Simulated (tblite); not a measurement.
**Geometry relaxation of C$_{6}$H$_{10}$OSi$_{2}$ (part 1 of 4)**

The run: geometry relaxation of C$_{6}$H$_{10}$OSi$_{2}$. Method and program: GFN2-xTB geometry optimisation, gas phase (tblite 0.8.0).

It belongs to a series of runs on one base structure; here: constitutional isomer.

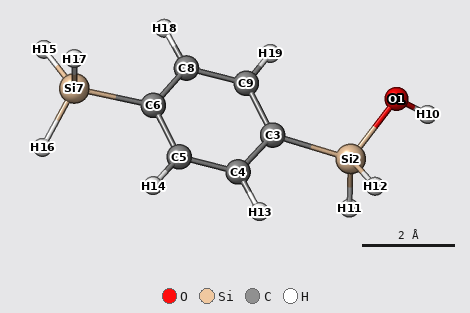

Figure 1. The input geometry (ball-and-stick view, seen at a tilt; atoms are numbered from 1 in the order of the input). Bond lengths as drawn: C–C 1.38 to 1.40 Å, C–H 1.07 to 1.08 Å, C–Si 1.83 to 1.84 Å, H–O 0.99 Å, H–Si 1.46 to 1.49 Å and O–Si 1.71 Å.

Key numbers:

| quantity | value |
| --- | --- |
| outcome | converged |
| total energy | −693.8177 eV |
| hardware | 1 CPU thread, shared host |
| wall time | 1.5 s |
| peak memory | 0.18 GiB |

The input:
```
{"job": {"kind": "relax", "xc": "GFN2-xTB", "basis": "xTB"}, "charge": 0, "multiplicity": 1}
O      3.914000     0.338900     0.459400
Si     2.881400    -0.551800    -0.573600
C      1.108600    -0.188800    -0.279400
C      0.169600    -1.166900    -0.615800
C     -1.178500    -0.970400    -0.417400
C     -1.612700     0.235300     0.084200
Si    -3.423600     0.445600     0.300800
C     -0.700600     1.232700     0.418800
C      0.664300     1.016200     0.230800
H      4.760300     0.484000    -0.025500
H      3.183500    -0.412600    -1.994600
H      3.053600    -1.997600    -0.260100
H      0.533900    -2.103700    -0.995200
H     -1.895100    -1.733900    -0.677900
H     -3.809400     1.868200     0.311300
H     -4.068000    -0.238000    -0.835500
H     -3.836300    -0.209300     1.566100
H     -1.090800     2.151600     0.812900
H      1.335900     1.809700     0.498400
```

The first line tells a small driver script what to run in tblite; the rest is the geometry in Å.

Launch command:
```bash
OMP_NUM_THREADS=1 python <driver script> task.json out
```

What the program printed:
```
step      E/eV     max force
  0    -693.45812    2.367
  1    -693.61492    1.295
  2    -693.66537    0.772
  3    -693.68882    0.726
  4    -693.71854    0.448
  5    -693.72875    0.331
  6    -693.74323    0.268
  7    -693.74930    0.215
  8    -693.75442    0.180
  9    -693.75873    0.182
 10    -693.76352    0.174
 11    -693.76801    0.220
 12    -693.77287    0.222
 13    -693.77783    0.200
 14    -693.78212    0.166
 15    -693.78492    0.102
 16    -693.78662    0.083
 17    -693.78836    0.093
 18    -693.79050    0.133
 19    -693.79279    0.144
 20    -693.79467    0.104
 21    -693.79623    0.112
 22    -693.79777    0.129
 23    -693.80024    0.151
 24    -693.80247    0.117
 25    -693.80422    0.085
 26    -693.80565    0.088
 27    -693.80693    0.111
 28    -693.80776    0.092
 29    -693.80818    0.080
 30    -693.80848    0.043
 31    -693.80887    0.054
 32    -693.80936    0.067
 33    -693.80979    0.046
 34    -693.81013    0.036
 35    -693.81042    0.047
 36    -693.81076    0.050
 37    -693.81115    0.053
 38    -693.81147    0.045
 39    -693.81172    0.040
 40    -693.81194    0.049
 41    -693.81216    0.045
 42    -693.81236    0.031
 43    -693.81257    0.035
 44    -693.81280    0.042
 45    -693.81303    0.046
 46    -693.81319    0.030
 47    -693.81331    0.021
 48    -693.81343    0.026
 49    -693.81358    0.035
 50    -693.81373    0.035
 51    -693.81384    0.022
 52    -693.81391    0.016
 53    -693.81396    0.015
 54    -693.81400    0.018
 55    -693.81404    0.016
 56    -693.81409    0.017
 57    -693.81414    0.023
 58    -693.81420    0.026
 59    -693.81427    0.020
 60    -693.81433    0.016
 61    -693.81437    0.017
 62    -693.81442    0.016
 63    -693.81447    0.016
 64    -693.81451    0.016
 65    -693.81454    0.016
 66    -693.81457    0.016
 67    -693.81463    0.024
 68    -693.81471    0.032
 69    -693.81483    0.032
 70    -693.81497    0.027
 71    -693.81509    0.027
 72    -693.81520    0.026
 73    -693.81529    0.029
 74    -693.81538    0.022
 75    -693.81547    0.021
 76    -693.81555    0.023
 77    -693.81563    0.021
 78    -693.81570    0.017
 79    -693.81576    0.015
 80    -693.81581    0.017
 81    -693.81586    0.018
 82    -693.81593    0.021
 83    -693.81605    0.024
 84    -693.81620    0.032
 85    -693.81635    0.041
 86    -693.81650    0.046
 87    -693.81663    0.031
 88    -693.81673    0.029
 89    -693.81684    0.036
 90    -693.81699    0.035
 91    -693.81716    0.029
 92    -693.81730    0.042
 93    -693.81740    0.036
 94    -693.81747    0.029
 95    -693.81751    0.012
 96    -693.81753    0.011
 97    -693.81756    0.014
 98    -693.81757    0.019
 99    -693.81760    0.019
100    -693.81763    0.013
101    -693.81765    0.010
```

Trajectory as extended XYZ (Å, eV, eV/Å), 43 of the 102 frames kept, from step=0 to step=101:
```
19
Properties=species:S:1:pos:R:3:forces:R:3 step=0 energy=-693.45812
O     3.9140    0.3389    0.4594    0.0360  -0.6930  -2.2630
Si    2.8814   -0.5518   -0.5736    1.7080  -0.3020   1.0670
C     1.1086   -0.1888   -0.2794   -0.7420   0.1500   0.0870
C     0.1696   -1.1669   -0.6158    0.1890   0.0180   0.2170
C    -1.1785   -0.9704   -0.4174    0.6640  -0.2730  -0.3220
C    -1.6127    0.2353    0.0842    0.2860   0.6040   0.2370
Si   -3.4236    0.4456    0.3008   -1.3730   0.1380   0.2790
C    -0.7006    1.2327    0.4188    0.3840  -0.6410  -0.3110
C     0.6643    1.0162    0.2308   -1.0690   0.3660   0.2380
H     4.7603    0.4840   -0.0255   -0.9820  -0.0410   0.9880
H     3.1835   -0.4126   -1.9946    0.1900   0.2540  -0.0950
H     3.0536   -1.9976   -0.2601    0.1340   0.3390   0.0020
H     0.5339   -2.1037   -0.9952    0.0300  -0.2130  -0.1430
H    -1.8951   -1.7339   -0.6779    0.0260  -0.0750  -0.0080
H    -3.8094    1.8682    0.3113    0.0600  -0.1750   0.0230
H    -4.0680   -0.2380   -0.8355   -0.0340   0.0950   0.1280
H    -3.8363   -0.2093    1.5661    0.0270   0.1550  -0.2280
H    -1.0908    2.1516    0.8129    0.1270   0.2700   0.0880
H     1.3359    1.8097    0.4984    0.3390   0.0250   0.0160
19
Properties=species:S:1:pos:R:3:forces:R:3 step=2 energy=-693.66537
O     3.9031    0.3175    0.3997   -0.1810   0.0350  -0.2390
Si    2.9201   -0.5624   -0.5478   -0.4510  -0.4570  -0.4290
C     1.0998   -0.1814   -0.2757    0.4020  -0.0720   0.0280
C     0.1786   -1.1718   -0.6113    0.1130   0.0940   0.1380
C    -1.1678   -0.9706   -0.4236    0.0980   0.0010  -0.0920
C    -1.6137    0.2397    0.0865   -0.3680   0.0380   0.0370
Si   -3.4589    0.4490    0.3080   -0.1470  -0.0160  -0.0050
C    -0.7017    1.2290    0.4164   -0.1640  -0.0480  -0.0310
C     0.6488    1.0247    0.2357   -0.0810   0.0580   0.0340
H     4.7457    0.4861   -0.0020    0.3450   0.1800   0.1870
H     3.1897   -0.4043   -1.9945    0.1260   0.1480   0.1990
H     3.0593   -1.9889   -0.2589    0.2020  -0.0760   0.1130
H     0.5353   -2.1094   -0.9994    0.0880  -0.1420  -0.0900
H    -1.8927   -1.7355   -0.6780    0.1410   0.0220   0.0040
H    -3.8086    1.8646    0.3122   -0.0600   0.0810   0.0340
H    -4.0703   -0.2353   -0.8321   -0.1530   0.0200   0.0060
H    -3.8366   -0.2050    1.5606   -0.1120   0.0180   0.0560
H    -1.0840    2.1554    0.8136    0.0900   0.1610   0.0500
H     1.3440    1.8079    0.4982    0.1120  -0.0460  -0.0010
19
Properties=species:S:1:pos:R:3:forces:R:3 step=5 energy=-693.72875
O     3.8852    0.3133    0.3469    0.0720   0.1520  -0.0560
Si    2.9071   -0.6006   -0.5736    0.1030   0.0550  -0.0510
C     1.1157   -0.1797   -0.2671   -0.2010  -0.0610   0.0510
C     0.1931   -1.1713   -0.6003   -0.0900  -0.0250  -0.0350
C    -1.1579   -0.9629   -0.4297   -0.0670   0.0230   0.0690
C    -1.6380    0.2389    0.0867    0.1800   0.0530  -0.0350
Si   -3.4871    0.4500    0.3102    0.0820   0.0030  -0.0250
C    -0.7169    1.2278    0.4146    0.0950   0.0140   0.0040
C     0.6418    1.0264    0.2381    0.0050  -0.1050  -0.0120
H     4.7651    0.5022    0.0297   -0.0440   0.0000   0.1420
H     3.2059   -0.3866   -1.9833    0.0980   0.0440  -0.2380
H     3.0833   -2.0026   -0.2455    0.1510  -0.2810   0.0870
H     0.5419   -2.1170   -1.0056   -0.0170   0.1610   0.0850
H    -1.8761   -1.7353   -0.6790    0.1280  -0.0100  -0.0440
H    -3.8154    1.8717    0.3164   -0.0780   0.0540   0.0310
H    -4.0895   -0.2329   -0.8313   -0.1950  -0.0040  -0.0290
H    -3.8501   -0.2020    1.5658   -0.1420   0.0030   0.0800
H    -1.0716    2.1686    0.8170    0.0180  -0.0240  -0.0240
H     1.3537    1.8011    0.4977   -0.0990  -0.0520   0.0000
19
Properties=species:S:1:pos:R:3:forces:R:3 step=7 energy=-693.74930
O     3.8784    0.3228    0.3204   -0.0460   0.1030   0.0200
Si    2.9077   -0.6149   -0.5893    0.1880  -0.0330   0.1000
C     1.1131   -0.1861   -0.2607    0.0880  -0.0310  -0.0260
C     0.1905   -1.1712   -0.5969    0.0050  -0.0030  -0.0230
C    -1.1564   -0.9584   -0.4277   -0.1390  -0.0020   0.0490
C    -1.6390    0.2428    0.0845    0.0300   0.0430   0.0020
Si   -3.4929    0.4505    0.3093    0.0200   0.0020   0.0150
C    -0.7166    1.2294    0.4145    0.0400   0.0180   0.0110
C     0.6394    1.0212    0.2393    0.0830  -0.0860   0.0030
H     4.7742    0.5101    0.0536   -0.0490  -0.0460   0.0560
H     3.2208   -0.3754   -1.9961    0.0300  -0.0430  -0.1620
H     3.1062   -2.0284   -0.2333    0.0730   0.0950  -0.0460
H     0.5441   -2.1099   -1.0027   -0.0270   0.0110   0.0340
H    -1.8599   -1.7367   -0.6832   -0.0420  -0.0590  -0.0520
H    -3.8246    1.8785    0.3208   -0.0390  -0.0660   0.0230
H    -4.1135   -0.2316   -0.8324   -0.1060   0.0550   0.0750
H    -3.8673   -0.1999    1.5735   -0.0730   0.0690  -0.0700
H    -1.0645    2.1728    0.8165   -0.0020  -0.0320  -0.0320
H     1.3504    1.7937    0.4975   -0.0330   0.0060   0.0220
19
Properties=species:S:1:pos:R:3:forces:R:3 step=10 energy=-693.76352
O     3.8671    0.3462    0.3098   -0.0400   0.0700   0.0310
Si    2.9283   -0.6245   -0.5960   -0.0720   0.0910  -0.1300
C     1.1233   -0.1972   -0.2612    0.0550   0.0140  -0.0250
C     0.1856   -1.1691   -0.5957    0.0440  -0.0230   0.0240
C    -1.1644   -0.9577   -0.4221    0.1040  -0.0390  -0.0610
C    -1.6387    0.2494    0.0836   -0.0650  -0.0860   0.0020
Si   -3.4940    0.4518    0.3095   -0.0450   0.0240  -0.0080
C    -0.7085    1.2287    0.4142    0.0080  -0.0870  -0.0260
C     0.6475    1.0088    0.2415    0.0050   0.0270   0.0090
H     4.7763    0.5091    0.0772   -0.0050  -0.0300   0.0460
H     3.2338   -0.3767   -2.0206   -0.0190  -0.1100   0.1340
H     3.1338   -2.0346   -0.2314    0.0880   0.1110  -0.0560
H     0.5411   -2.1062   -0.9969   -0.0500  -0.0960  -0.0250
H    -1.8563   -1.7443   -0.6924   -0.0560   0.0530   0.0200
H    -3.8367    1.8747    0.3272   -0.0220  -0.0040   0.0140
H    -4.1448   -0.2223   -0.8218   -0.0370   0.0520   0.0710
H    -3.8897   -0.1890    1.5698   -0.0330   0.0340  -0.0300
H    -1.0591    2.1725    0.8120    0.0550  -0.0120  -0.0240
H     1.3456    1.7898    0.5009    0.0860   0.0130   0.0310
19
Properties=species:S:1:pos:R:3:forces:R:3 step=12 energy=-693.77287
O     3.8545    0.3684    0.3039    0.0090   0.0300  -0.0380
Si    2.9408   -0.6238   -0.6068   -0.1480   0.1660  -0.0060
C     1.1355   -0.2033   -0.2641   -0.1440   0.0400   0.0140
C     0.1882   -1.1703   -0.5935    0.0140  -0.0800  -0.0150
C    -1.1648   -0.9602   -0.4227    0.1090  -0.0180  -0.0480
C    -1.6425    0.2471    0.0833    0.0680  -0.0900  -0.0220
Si   -3.4991    0.4548    0.3097    0.0380   0.0240  -0.0080
C    -0.7033    1.2213    0.4122    0.0120  -0.0500  -0.0040
C     0.6559    1.0014    0.2436   -0.0600   0.0380  -0.0210
H     4.7755    0.5048    0.0982   -0.0380  -0.0190   0.0670
H     3.2413   -0.3879   -2.0286    0.0090  -0.0760   0.0570
H     3.1607   -2.0253   -0.2365    0.0970   0.0290  -0.0310
H     0.5342   -2.1124   -0.9948   -0.0280  -0.0550  -0.0170
H    -1.8599   -1.7459   -0.6976    0.0270   0.0930   0.0450
H    -3.8470    1.8706    0.3330   -0.0180   0.1140   0.0060
H    -4.1702   -0.2107   -0.8072   -0.0430  -0.0050  -0.0320
H    -3.9083   -0.1776    1.5631   -0.0280  -0.0270   0.0760
H    -1.0506    2.1701    0.8062    0.0710  -0.0620  -0.0290
H     1.3494    1.7881    0.5061    0.0540  -0.0500   0.0060
19
Properties=species:S:1:pos:R:3:forces:R:3 step=14 energy=-693.78212
O     3.8411    0.3922    0.2956    0.0150   0.0350  -0.0550
Si    2.9427   -0.6128   -0.6165   -0.0680   0.0330   0.1480
C     1.1390   -0.2071   -0.2666   -0.1340   0.0030   0.0150
C     0.1935   -1.1769   -0.5924   -0.0470  -0.0760  -0.0580
C    -1.1593   -0.9644   -0.4266   -0.0120   0.0130   0.0180
C    -1.6422    0.2394    0.0819    0.0830   0.0060  -0.0190
Si   -3.5019    0.4596    0.3099    0.0590   0.0160   0.0210
C    -0.6991    1.2106    0.4102    0.0170   0.0490   0.0250
C     0.6610    0.9971    0.2442   -0.0560  -0.0220  -0.0430
H     4.7728    0.4991    0.1235   -0.0450  -0.0100   0.0620
H     3.2491   -0.4047   -2.0325    0.0230  -0.0080  -0.0840
H     3.1941   -2.0112   -0.2446    0.0580   0.0510  -0.0180
H     0.5259   -2.1237   -0.9945    0.0470  -0.0210  -0.0110
H    -1.8622   -1.7414   -0.6996    0.0400   0.0000   0.0100
H    -3.8580    1.8742    0.3391    0.0270   0.1060  -0.0050
H    -4.1979   -0.1991   -0.7947   -0.0090  -0.0190  -0.0690
H    -3.9282   -0.1678    1.5612    0.0140  -0.0300   0.0780
H    -1.0373    2.1635    0.7987    0.0030  -0.0340   0.0090
H     1.3572    1.7824    0.5116   -0.0130  -0.0920  -0.0250
19
Properties=species:S:1:pos:R:3:forces:R:3 step=17 energy=-693.78836
O     3.8313    0.4126    0.2861   -0.0460   0.0650   0.0050
Si    2.9377   -0.6045   -0.6143    0.0390  -0.0110  -0.0630
C     1.1315   -0.2129   -0.2682    0.0420  -0.0570  -0.0320
C     0.1922   -1.1865   -0.5969   -0.0270   0.0010  -0.0150
C    -1.1578   -0.9669   -0.4278   -0.0440  -0.0140   0.0000
C    -1.6379    0.2372    0.0801   -0.0670   0.0250   0.0070
Si   -3.5003    0.4644    0.3120   -0.0370   0.0140   0.0100
C    -0.6967    1.2081    0.4105   -0.0260   0.0140  -0.0110
C     0.6597    0.9921    0.2409   -0.0060  -0.0430  -0.0100
H     4.7696    0.4951    0.1459    0.0030  -0.0080   0.0340
H     3.2552   -0.4155   -2.0394   -0.0330   0.0060   0.0480
H     3.2213   -1.9978   -0.2503    0.0230   0.0260   0.0200
H     0.5267   -2.1335   -0.9959    0.0360  -0.0130  -0.0140
H    -1.8606   -1.7405   -0.7003   -0.0380  -0.0590  -0.0060
H    -3.8604    1.8853    0.3423    0.0780  -0.0190  -0.0070
H    -4.2141   -0.1924   -0.7922    0.0750   0.0360   0.0200
H    -3.9377   -0.1637    1.5665    0.0680   0.0190  -0.0150
H    -1.0304    2.1595    0.7969   -0.0500   0.0570   0.0530
H     1.3610    1.7692    0.5119    0.0110  -0.0390  -0.0240
19
Properties=species:S:1:pos:R:3:forces:R:3 step=19 energy=-693.79279
O     3.8206    0.4352    0.2777   -0.0620   0.0460   0.0070
Si    2.9378   -0.5994   -0.6142    0.0350   0.0460  -0.1320
C     1.1269   -0.2231   -0.2725    0.0420   0.0010  -0.0300
C     0.1873   -1.1955   -0.6034    0.0050   0.0250   0.0310
C    -1.1625   -0.9696   -0.4279    0.0040  -0.0290  -0.0390
C    -1.6395    0.2386    0.0789   -0.0610  -0.0490  -0.0040
Si   -3.5017    0.4698    0.3153   -0.0200   0.0090  -0.0110
C    -0.6975    1.2096    0.4103   -0.0280  -0.0590  -0.0360
C     0.6570    0.9832    0.2363   -0.0120  -0.0180   0.0210
H     4.7648    0.4909    0.1676    0.0010   0.0010   0.0270
H     3.2567   -0.4227   -2.0424   -0.0460   0.0230   0.0690
H     3.2447   -1.9833   -0.2527    0.0230  -0.0570   0.0660
H     0.5322   -2.1424   -0.9987   -0.0590   0.0290  -0.0020
H    -1.8626   -1.7466   -0.7014   -0.0570  -0.0050   0.0190
H    -3.8528    1.8939    0.3438    0.0730  -0.0360  -0.0010
H    -4.2179   -0.1842   -0.7900    0.0760   0.0410   0.0340
H    -3.9368   -0.1593    1.5705    0.0650   0.0280  -0.0220
H    -1.0308    2.1614    0.8014   -0.0090  -0.0030   0.0170
H     1.3643    1.7528    0.5088    0.0310   0.0070  -0.0140
```

Hardware used: one thread of Arm Neoverse N1. The machine was shared with other jobs.
